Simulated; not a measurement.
# Honeycomb GaP monolayer in a perpendicular field

What dipole does a perpendicular field induce in the honeycomb GaP monolayer, and does the gap follow? A positive field points along +c.

Program: an electronic-structure code. Level of theory: plane-wave DFT, PBE-D3(BJ), built-in PAW (set soft_1); PAW set soft_1. Results are calculated unless marked as measured.

## Step 1: Set-up

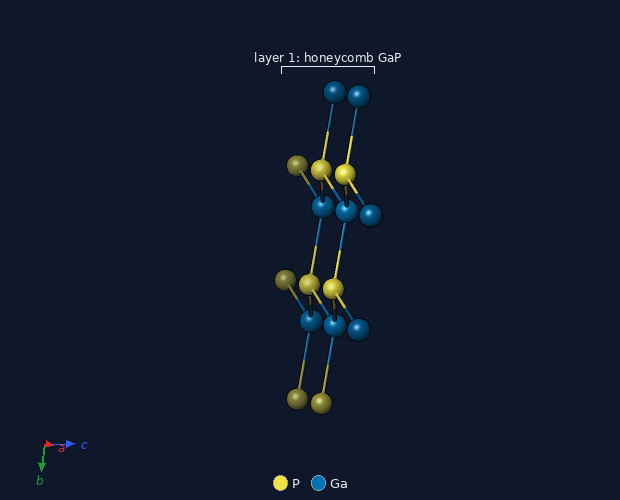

The starting structure, seen from the side, with the c axis across the page (phosphorus yellow, gallium blue). 2×2×1 cells are drawn. Some periodic images of atoms are drawn too.

The cell holds 2 atoms: 1 P and 1 Ga. Its edges and angles: a = 3.900 Å, b = 3.900 Å, c = 31.800 Å, α = 90.0°, β = 90.0°, γ = 120.0°. Vacuum lies along c.

## Step 2: Relaxation

The starting cell is a guess, so the in-plane lattice and the atoms are relaxed first, with the slab cut off from its images along the normal.

The input, input.yaml:

```yaml
crystal:
  lattice:
    - [3.9, 0.0, 0.0]
    - [-1.95, 3.3774990748, 0.0]
    - [0.0, 0.0, 31.7999999994]
  atoms:
    - { symbol: P, position: [0.6666666667, 0.3333333333, 0.4937106918] }
    - { symbol: Ga, position: [0.3333333333, 0.6666666667, 0.5062893082] }
  periodic: [true, true, false]
kpoints:
  mp_grid: { grid: [12, 12, 1] }
hamiltonian:
  xc: pbe
  dispersion: d3bj
  pseudopotentials: { kind: paw, paw: { folder: soft_1 } }
scf:
  occupations: { method: fermi_dirac, width: 0.05 }
  convergence: { dr2_threshold: 1.0e-09 }
relax:
  f_tol: 0.004
  max_steps: 90
  cell: {}
output:
  write_potential: true
  write_density: true
  volumetric_format: npy
```

The run is started by

```
$ dft run input.yaml --threads 2 --pin off --max-ram 3072MiB --backend cpu --events-out ev --progress --plain --runs-dir out
```

Numbers of over 12 decimals in the logs are rounded to 6 here.

The log of the run:

```text
Warning: relax.cell: scf.convergence.dr2_threshold = 1e-9 eV is looser than the 1.8491124255e-10 eV advised for a relaxation that steers and ends on the stress (1e-10 eV for each atom of the cell: 2, times the square of relax.cell.stress_2d_tol = 0.05 N/m over 10.4 Å (the atoms' height at the walk's start and 5 Å past either face), 4.808e-2 GPa, over a crystal's default 0.05). What an SCF threshold leaves in a stress goes as its square root, and in the free energy as the threshold itself, and one threshold admits the most on a small cell: [figures from the program's tests cut] Set scf.convergence.dr2_threshold to 1.8491124255e-10 eV or tighter. [rest of the remark cut]
Engine: dft, aarch64-unknown-linux-gnu
Pseudopotentials: kind: paw
Pseudopotential: P, paw, valence charge 5, recommended cutoff 420 eV (normal), soft_1/P.paw
Pseudopotential: Ga, paw, valence charge 13, recommended cutoff 420 eV (normal), soft_1/Ga.paw
Functional definition: PBE
  parameter kappa = 0.804
  parameter beta = 0.066725
  exchange = pbe_x(kappa = kappa, mu = beta*pi^2/3)
  correlation = pbe_c(beta = beta)
Crystal: 2 atoms, lattice volume = 418.877 Å³
Basis set: ecut = 420 eV, 8267 PW (Γ), exchange–correlation on 54×54×432 points (8 copies of the dense FFT grid, shifted against one another)
Bands: 13, of which v1, the nominal top of the filled ones, is band 9 counted from 1 (8 counted from 0)
Symmetry: 6 space group operations
Space group: P3m1 (ITA 156), of the structure as read, at distance tolerance 7.5e-5 Å
k-points: 19 of 144 (time reversal used)
Non-local potential: P, projectors of the file, l = 0: 2, l = 1: 2, l = 2: 1
Non-local potential: Ga, projectors of the file, l = 0: 2, l = 1: 2, l = 2: 3, l = 3: 1
PAW form: soft (Blöchl's): semilocal exchange-correlation on the pseudo side does not see the compensation charge
PAW one-centre angular grid: P, 110 points (default); XC on 64 Gauss nodes
PAW one-centre angular grid: Ga, 590 points (default); XC on 64 Gauss nodes
Initial density: superposition of atomic densities (neutral atoms: chi_scale 0, normalization atom)
Initial wavefunctions: pseudopotential atomic-orbital guess
Functional: x = pbe(κ = 0.804, μ = 0.219515), c = pbe(β = 0.066725)
SCF iter   1: F=—  HF=-4539.412952 eV  |F-HF|=—  |Δ(HF+E_count)|=         —  Δρ=1.59e-2  dr2=1.79e0  ethr=3.10e-3  ⟨swp⟩=11.9  Hψ=2479  notcnv=0
preconditioner: auto → none  [insulator: Δε(μ)=1.909 eV  Ē_g=14.400 eV  σ=0.050 eV  W_gap=1.00  n_scr=16 (ndim 8)  ℏωp=7.7 eV  f_vac=0.822  D(μ)=0.00/eV (n_scr^D=0)  ε∞_Penn≈1.3]
SCF iter   2: F=—  HF=-4539.125913 eV  |F-HF|=—  |Δ(HF+E_count)|=   2.87e-1  Δρ=8.74e-3  dr2=9.19e-1  ethr=3.10e-3  ⟨swp⟩=4.5  Hψ=816  notcnv=0
SCF iter   3: F=—  HF=-4538.984013 eV  |F-HF|=—  |Δ(HF+E_count)|=   1.42e-1  Δρ=4.83e-3  dr2=2.03e-1  ethr=3.10e-3  ⟨swp⟩=5.4  Hψ=1049  notcnv=0
SCF iter   4: F=—  HF=-4538.951603 eV  |F-HF|=—  |Δ(HF+E_count)|=   3.24e-2  Δρ=2.26e-3  dr2=1.71e-2  ethr=1.13e-3  ⟨swp⟩=3.6  Hψ=561  notcnv=0
SCF iter   5: F=—  HF=-4538.950251 eV  |F-HF|=—  |Δ(HF+E_count)|=   1.35e-3  Δρ=6.25e-4  dr2=7.44e-4  ethr=9.52e-5  ⟨swp⟩=3.3  Hψ=594  notcnv=0
SCF iter   6: F=—  HF=-4538.950392 eV  |F-HF|=—  |Δ(HF+E_count)|=   1.40e-4  Δρ=1.53e-4  dr2=7.25e-5  ethr=4.13e-6  ⟨swp⟩=3.0  Hψ=483  notcnv=0
SCF iter   7: F=—  HF=-4538.950405 eV  |F-HF|=—  |Δ(HF+E_count)|=   1.34e-5  Δρ=4.97e-5  dr2=4.40e-5  ethr=4.03e-7  ⟨swp⟩=3.3  Hψ=459  notcnv=0
SCF iter   8: F=—  HF=-4538.950396 eV  |F-HF|=—  |Δ(HF+E_count)|=   9.07e-6  Δρ=1.83e-5  dr2=5.68e-6  ethr=2.44e-7  ⟨swp⟩=1.9  Hψ=271  notcnv=0
SCF iter   9: F=—  HF=-4538.950395 eV  |F-HF|=—  |Δ(HF+E_count)|=   1.10e-6  Δρ=1.69e-6  dr2=3.09e-8  ethr=3.16e-8  ⟨swp⟩=2.9  Hψ=358  notcnv=0
SCF iter  10: F=—  HF=-4538.950413 eV  |F-HF|=—  |Δ(HF+E_count)|=   1.79e-5  Δρ=7.48e-7  dr2=2.43e-9  ethr=1.72e-10  ⟨swp⟩=3.4  Hψ=537  notcnv=0
SCF iter  11: F=—  HF=-4538.950413 eV  |F-HF|=—  |Δ(HF+E_count)|=  2.40e-10  Δρ=3.31e-7  dr2=1.39e-9  ethr=5.56e-12  ⟨swp⟩=11.4  Hψ=1739  notcnv=0
SCF iter  12: F=-4538.950413 eV  HF=-4538.950413 eV  |F-HF|=1.82e-11  |Δ(HF+E_count)|=  2.93e-10  Δρ=1.08e-7  dr2=3.25e-11  ethr=5.56e-12  ⟨swp⟩=9.7  Hψ=1409  notcnv=0
SCF 1 converged in 12 iterations: F = -4538.950413 eV  dr2 = 3.25e-11
  greatest PAW one-centre occupation: 0.995 electrons in one spin orbital (limit 2), on the Ga atom at site 1 (counted from 0), in its partial waves of l = 2
relax step   1: F+E_penalty+E_count = -4538.95041279 eV  Δ(F+E_penalty+E_count) = +0.000e0 eV  max|allowed force component| = 3.038e-2 eV/Å  Δτ_max = 0.0000 Å  P = -0.462 N/m  Ω = 418.877 Å³  fix = [c, alpha, beta]  reactions: c +0.000 N/m  (12 SCF iters, accepted)
Crystal: 2 atoms, lattice volume = 416.819 Å³
Basis set: ecut = 420 eV, 8207 PW (Γ), exchange–correlation on 54×54×432 points (8 copies of the dense FFT grid, shifted against one another)
Initial density: handed on by an earlier stage of this run
Initial wavefunctions: those handed on with the density
iter 1 solved again at ethr=5.99e-7 eV; its pass at ethr=3.10e-3 eV (dr2=1.08e-4 eV) is discarded
SCF iter   1: F=—  HF=-4538.951857 eV  |F-HF|=—  |Δ(HF+E_count)|=         —  Δρ=1.29e-4  dr2=1.39e-4  ethr=5.99e-7  ⟨swp⟩=4.0  Hψ=1988  notcnv=0
preconditioner: auto → none  [insulator: Δε(μ)=1.706 eV  Ē_g=14.651 eV  σ=0.050 eV  W_gap=1.00  n_scr=16 (ndim 8)  ℏωp=7.7 eV  f_vac=0.837  D(μ)=0.00/eV (n_scr^D=0)  ε∞_Penn≈1.3]
SCF iter   2: F=—  HF=-4538.951817 eV  |F-HF|=—  |Δ(HF+E_count)|=   3.93e-5  Δρ=5.77e-5  dr2=3.78e-5  ethr=5.99e-7  ⟨swp⟩=2.6  Hψ=392  notcnv=0
SCF iter   3: F=—  HF=-4538.951815 eV  |F-HF|=—  |Δ(HF+E_count)|=   2.78e-6  Δρ=3.15e-5  dr2=2.35e-5  ethr=2.10e-7  ⟨swp⟩=2.4  Hψ=350  notcnv=0
SCF iter   4: F=—  HF=-4538.951810 eV  |F-HF|=—  |Δ(HF+E_count)|=   4.49e-6  Δρ=1.17e-5  dr2=3.67e-7  ethr=1.31e-7  ⟨swp⟩=2.2  Hψ=296  notcnv=0
SCF iter   5: F=—  HF=-4538.951827 eV  |F-HF|=—  |Δ(HF+E_count)|=   1.65e-5  Δρ=3.54e-6  dr2=3.30e-8  ethr=2.04e-9  ⟨swp⟩=3.3  Hψ=495  notcnv=0
SCF iter   6: F=—  HF=-4538.951827 eV  |F-HF|=—  |Δ(HF+E_count)|=   2.15e-8  Δρ=1.06e-6  dr2=3.81e-9  ethr=1.83e-10  ⟨swp⟩=2.2  Hψ=447  notcnv=0
SCF iter   7: F=-4538.951827 eV  HF=-4538.951827 eV  |F-HF|=1.46e-11  |Δ(HF+E_count)|=   3.60e-9  Δρ=2.69e-7  dr2=3.34e-10  ethr=5.56e-12  ⟨swp⟩=11.2  Hψ=1751  notcnv=0
SCF 2 converged in 7 iterations: F = -4538.951827 eV  dr2 = 3.34e-10
relax step   2: F+E_penalty+E_count = -4538.95182653 eV  Δ(F+E_penalty+E_count) = -1.414e-3 eV  max|allowed force component| = 2.001e-2 eV/Å  Δτ_max = 0.0006 Å  P = -0.236 N/m  Ω = 416.819 Å³  energy of the carried Pulay correction = +3.006e-5 eV  fix = [c, alpha, beta]  reactions: c -0.000 N/m  (7 SCF iters, accepted)
Crystal: 2 atoms, lattice volume = 414.772 Å³
Basis set: ecut = 420 eV, 8159 PW (Γ), exchange–correlation on 54×54×432 points (8 copies of the dense FFT grid, shifted against one another)
iter 1 solved again at ethr=5.98e-7 eV; its pass at ethr=3.10e-3 eV (dr2=1.08e-4 eV) is discarded
SCF iter   1: F=—  HF=-4538.952373 eV  |F-HF|=—  |Δ(HF+E_count)|=         —  Δρ=1.34e-4  dr2=1.39e-4  ethr=5.98e-7  ⟨swp⟩=3.9  Hψ=2005  notcnv=0
preconditioner: auto → none  [insulator: Δε(μ)=1.763 eV  Ē_g=14.669 eV  σ=0.050 eV  W_gap=1.00  n_scr=16 (ndim 8)  ℏωp=7.7 eV  f_vac=0.838  D(μ)=0.00/eV (n_scr^D=0)  ε∞_Penn≈1.3]
SCF iter   2: F=—  HF=-4538.952332 eV  |F-HF|=—  |Δ(HF+E_count)|=   4.05e-5  Δρ=5.46e-5  dr2=2.86e-5  ethr=5.98e-7  ⟨swp⟩=2.5  Hψ=389  notcnv=0
SCF iter   3: F=—  HF=-4538.952332 eV  |F-HF|=—  |Δ(HF+E_count)|=   5.64e-7  Δρ=2.98e-5  dr2=2.04e-5  ethr=1.59e-7  ⟨swp⟩=2.4  Hψ=364  notcnv=0
SCF iter   4: F=—  HF=-4538.952328 eV  |F-HF|=—  |Δ(HF+E_count)|=   4.29e-6  Δρ=1.30e-5  dr2=7.11e-7  ethr=1.14e-7  ⟨swp⟩=2.2  Hψ=293  notcnv=0
SCF iter   5: F=—  HF=-4538.952345 eV  |F-HF|=—  |Δ(HF+E_count)|=   1.69e-5  Δρ=3.92e-6  dr2=4.61e-8  ethr=3.95e-9  ⟨swp⟩=3.4  Hψ=485  notcnv=0
SCF iter   6: F=—  HF=-4538.952345 eV  |F-HF|=—  |Δ(HF+E_count)|=   3.05e-8  Δρ=9.89e-7  dr2=3.68e-9  ethr=2.56e-10  ⟨swp⟩=2.4  Hψ=460  notcnv=0
SCF iter   7: F=-4538.952345 eV  HF=-4538.952345 eV  |F-HF|=5.46e-12  |Δ(HF+E_count)|=   3.04e-9  Δρ=2.82e-7  dr2=3.04e-10  ethr=5.56e-12  ⟨swp⟩=11.5  Hψ=1792  notcnv=0
SCF 3 converged in 7 iterations: F = -4538.952345 eV  dr2 = 3.04e-10
relax step   3: F+E_penalty+E_count = -4538.95234454 eV  Δ(F+E_penalty+E_count) = -5.180e-4 eV  max|allowed force component| = 5.062e-3 eV/Å  Δτ_max = 0.0008 Å  P = +0.005 N/m  Ω = 414.772 Å³  energy of the carried Pulay correction = +6.011e-5 eV  fix = [c, alpha, beta]  reactions: c +0.000 N/m  (7 SCF iters, accepted)
[...]
relax step   4: F+E_penalty+E_count = -4538.95235055 eV  Δ(F+E_penalty+E_count) = -6.006e-6 eV  max|allowed force component| = 3.256e-3 eV/Å  Δτ_max = 0.0008 Å  P = +0.001 N/m  Ω = 414.845 Å³  energy of the carried Pulay correction = +5.904e-5 eV  fix = [c, alpha, beta]  reactions: c +0.000 N/m  (6 SCF iters, accepted)
Initial wavefunctions: pseudopotential atomic-orbital guess (no wavefunctions were taken with the density)
iter 1 solved again at ethr=2.78e-6 eV; its pass at ethr=3.10e-3 eV (dr2=5.00e-4 eV) is discarded
SCF iter   1: F=—  HF=-4538.952271 eV  |F-HF|=—  |Δ(HF+E_count)|=         —  Δρ=4.32e-6  dr2=3.83e-8  ethr=2.78e-6  ⟨swp⟩=4.3  Hψ=3201  notcnv=0
eigensolver tolerance schedule: the retry pair's looser diagonalisation over-reported the residual by 13045.16 of it (diagonalisation noise at an unbounded share of the residual, at the tolerance the schedule requests for it); recorded, not acted on — ethr = c·dr2/N_el stays at c = 1.0e-1
preconditioner: auto → none  [insulator: Δε(μ)=1.762 eV  Ē_g=14.666 eV  σ=0.050 eV  W_gap=1.00  n_scr=16 (ndim 8)  ℏωp=7.7 eV  f_vac=0.838  D(μ)=0.00/eV (n_scr^D=0)  ε∞_Penn≈1.3]
SCF iter   2: F=—  HF=-4538.952290 eV  |F-HF|=—  |Δ(HF+E_count)|=   1.83e-5  Δρ=2.97e-6  dr2=3.89e-8  ethr=2.13e-10  ⟨swp⟩=5.6  Hψ=836  notcnv=0
SCF iter   3: F=—  HF=-4538.952290 eV  |F-HF|=—  |Δ(HF+E_count)|=   2.05e-9  Δρ=1.34e-6  dr2=3.85e-8  ethr=2.13e-10  ⟨swp⟩=3.2  Hψ=471  notcnv=0
SCF iter   4: F=—  HF=-4538.952290 eV  |F-HF|=—  |Δ(HF+E_count)|=   5.70e-9  Δρ=7.02e-7  dr2=5.93e-9  ethr=2.13e-10  ⟨swp⟩=2.6  Hψ=322  notcnv=0
SCF iter   5: F=-4538.952290 eV  HF=-4538.952290 eV  |F-HF|=1.23e-10  |Δ(HF+E_count)|=   1.17e-9  Δρ=2.47e-7  dr2=2.08e-10  ethr=5.56e-12  ⟨swp⟩=14.0  Hψ=2452  notcnv=0
SCF 5 converged in 5 iterations: F = -4538.952290 eV  dr2 = 2.08e-10
relax step   5: F+E_penalty+E_count = -4538.95228981 eV  Δ(F+E_penalty+E_count) = +6.074e-5 eV  max|allowed force component| = 3.260e-3 eV/Å  Δτ_max = 0.0000 Å  P = +0.001 N/m  Ω = 414.845 Å³  fix = [c, alpha, beta]  reactions: c +0.000 N/m  stress off target by 1.29e-3 N/m on what of the cell is left free  SCF on the basis re-selected at this cell (its energy is not comparable with the rows above)  (5 SCF iters)
basis re-selected at this cell: Δ(F+E_penalty+E_count) = +6.074e-5 eV, ΔP = +0.000 N/m vs the last step (what re-selecting the basis moved, of the pressure what is left beyond the Pulay correction that the steps carried, after the strain that the cell walked since its last selection, with what the two solves' SCF thresholds leave and, on support functions, any second-order correction that the steps lacked; it is no m [...]
SCF converged after 5 iterations
Free energy (F): -4538.952290 eV
Harris-Foulkes:  -4538.952290 eV  (|F-HF|=1.23e-10)
Internal energy: -4538.952290 eV  (E = F + TS)
E sigma→0 (E₀):  -4538.952290 eV
Fermi energy:    -4.429756 eV
--- Per-component energies (eV) ---
  E_band       = -274.989820
  E_kinetic    = 178.678279
  E_local      = -18110.509973  (includes V_loc(G=0)·N_el)
  E_nonlocal   = -61.265808
  E_hartree    = 9122.888269
  E_xc         = -135.140099
  E_vxc        = -115.367866  (∫ρ·V_xc dr)
  E_paw        = -2548.347950  (= ΣΔE_a)
  E_vpaw       = -412.301124  (= ΣTr[D̂ρ^β])
  E_aug_tail   = -0.000211  (compensation charges beyond the density's cutoff)
  E_ewald      = 7015.003481
  E_disp       = -0.258278  (pairwise vdW)
  E_smearing   = -0.000000  (= −TS)
  E_closure    = 0.000000  (closes the sum)
  Σ components = -4538.952290   (vs F -4538.952290, Δ=0.00e0)
--- Forces (eV/Å), atoms counted from 1 ---
  atom   1  P      0.00000000    -0.00000000     0.00325934
  atom   2  Ga     0.00000000    -0.00000000    -0.00326084
  max |Σ_I F_I| component: 1.50e-6 eV/Å
--- 2D stress c σ (N/m, compression-positive) ---
        0.001295       0.000000       0.000000
       -0.000000       0.001295       0.000000
        0.000000       0.000000       0.000000
  P = ½ c Tr σ = 0.0013 N/m
--- Band table (eV; the first three rows and the last of 19) ---
  k-point 0: bands = [... 5 lower, -16.3598, -7.6370, -5.7663, -5.7663, -3.5754, -1.5607, -0.4559, -0.4559]
  k-point 1: bands = [... 5 lower, -16.2882, -7.6045, -6.4442, -5.9065, -3.0037, -1.4729, -0.5158, -0.1935]
  k-point 2: bands = [... 5 lower, -16.0758, -7.9872, -7.0994, -6.2412, -2.4548, -1.3700, -0.1897, 0.0940]
  k-point 18: bands = [... 5 lower, -14.2907, -11.5189, -8.9318, -5.3371, -3.1537, 0.4046, 0.9197, 2.3660]
  the weakly bound empty levels are not read free of the cell's end (no_gap_told)
--- Relaxed structure (4 steps of the walk, 4 accepted, 1 SCFs on fresh bases) ---
  F+E_penalty+E_count = -4538.95228981 eV   max|allowed force component| = 3.260e-3 eV/Å   (the final SCF, on the basis selected at the relaxed cell)
  cell:  # Å, volume = 414.8450 Å³
    - [3.881182, 0.0, 0]
    - [-1.940591, 3.361202, 0]
    - [0, 0, 31.7999999994]
  atoms:
    - { symbol: P, position: [0.666667, 0.333333, 0.493742] }
    - { symbol: Ga, position: [0.333333, 0.666667, 0.506258] }
```

The job ended after 27 s (2 threads of Arm Neoverse V1, shared host; peak memory 0.56 GiB).

Relaxation path:

```
step  energy less that of the first step (eV)  largest force component (eV/Å)  volume (Å³)
   1                                   0.0000                          0.0304       418.88
   2                                  -0.0014                          0.0200       416.82
   3                                  -0.0019                          0.0051       414.77
   4                                  -0.0019                          0.0033       414.84
  5*                                  -0.0019                          0.0033       414.84
```

Relaxation steps marked * repeat the geometry before them on a plane-wave basis chosen anew for their cell, so energy and pressure can jump there.

Forces are held to the 6 operations that the run works with; a distortion that breaks them can't arise in this run.

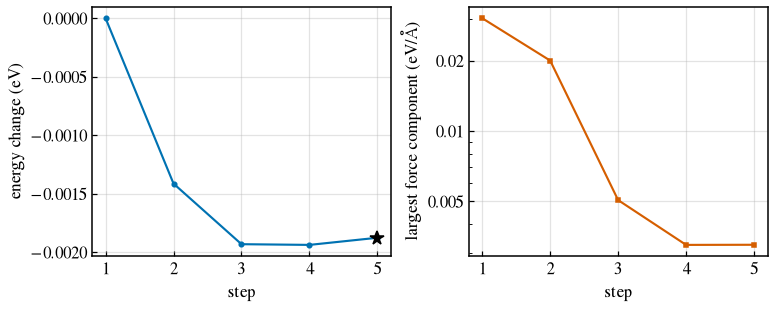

Energy and largest force along the relaxation. Stars mark steps on a basis chosen anew.

```
cell as run  before  after  change
      a (Å)   3.900  3.881  -0.5 %
      b (Å)   3.900  3.881  -0.5 %
```

Final coordinates:

```xyz
2
Lattice="3.8812 0.0000 0.0000 -1.9406 3.3612 0.0000 0.0000 0.0000 31.8000" Properties=species:S:1:pos:R:3
P     1.9406    1.1204   15.7010
Ga    0.0000    2.2408   16.0990
```

The lattice constant a goes from 3.900 to 3.881 Å.

[end of part 1 of 2]

[Logs are printed without paths, hosts, clocks, repeated set-up lines and the standing remarks that a program may print on its own settings, such as how far it seeks lower states.]

[Hosts, paths, dates, database ids (printed as entryN), source tags and the programs' standing remarks are cut or masked in the printed files.]

[Maps of the electrostatic potential energy from the program leave out the sawtooth potential of an applied field or a dipole correction, so their vacuum need not be flat; planar profiles and work functions include it.]
